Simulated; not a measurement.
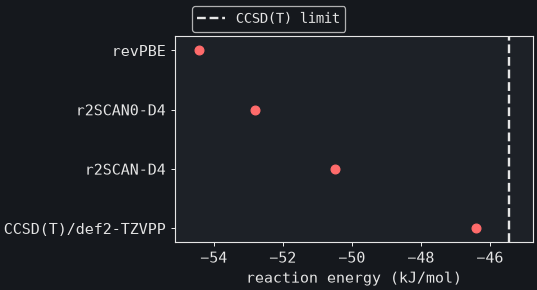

Electronic reaction energy of AlB₂H₅O ([BH2][AlH][BH]O) + CH₇Al₂N ([CH3][AlH][NH][AlH2]) → CH₇Al₂B ([BH2][AlH][AlH][CH3]) + AlBNH₅O (OB[NH][AlH2]) (SMILES in brackets) at several levels (functionals in def2-TZVPP unless a basis is named), isolated molecules at PBE0-D4 triple-zeta geometries, minima by their frequencies, no zero-point or thermal terms. The line is frozen-core CCSD(T) at the basis limit (MP2 extrapolated from triple and quadruple zeta, plus CCSD(T) less MP2 in a smaller set). No dispersion term is added to revPBE. The distance of CCSD(T)/def2-TZVPP to the limit includes basis error.

### What range do the values span, the line included?

From −54.4 kJ/mol (revPBE) to −45.5 kJ/mol (CCSD(T) limit).

### What do zero-point energy and temperature add?

Zero-point change 4.4 kJ/mol; at 298.15 K and 1 bar the CCSD(T) limit plus thermal terms gives an enthalpy of reaction of −41.5 and a free energy of −41.5 kJ/mol (harmonic PBE0-D4 modes, ideal gas).

Note: one conformer of each flexible molecule.
